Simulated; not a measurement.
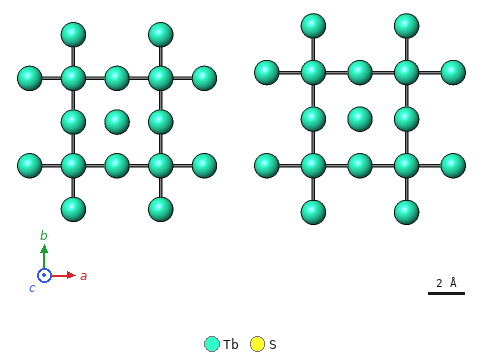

Two geometries of solid Tb4S (a generated structure, set up in Pm-3m) (coarse preliminary run), drawn at one scale. One is the start of a relaxation, the other its converged end. A ball-and-stick model of the cell of the calculation, seen along the c axis.

These are results of DFT PBE, scalar-relativistic, plane waves, PAW; 4f electrons in the core of a trivalent norm-conserving potential, not measurements. (plane-wave cutoff 690 eV; k-point mesh 4 × 4 × 4; occupations gaussian; smearing width 0.1 eV; no spin polarisation; cell and atoms relaxed; force threshold 0.04 eV/Å; at most 70 steps)

Question: Which one is relaxed?

Answer: The right one is the relaxed one. No atom moves by more than 0.005 Å relative to the cell. Cell: a = b = c 4.974 → 5.308 Å (+6.7 %). Volume +21.5 %. Some distances before and after: Tb–Tb 3.517 → 3.753 Å, S–Tb 2.487 → 2.654 Å. The space group stays Pm-3m (No. 221). Over 3 accepted moves (4 points after the start) the energy falls by 235 meV per atom. All forces vanish by symmetry, so only the cell relaxes. Pressure: 16.43 GPa at the start and 0.26 GPa at the end. At 1 point the geometry stayed and the basis and grid were re-selected for the new cell (energy shift of 2.8 meV per atom at most each time).

The PBE cell relaxation behind this (5 atoms in its input) needed 22 s of wall time on one thread of Arm Neoverse V2, with a peak memory of 0.43 GiB. Launch command: `dft run input.yaml --threads 1 --pin off --max-ram 2560MiB --backend cpu --events-out ev --progress --plain --runs-dir out`. The host was shared with other jobs. The program was a development build.
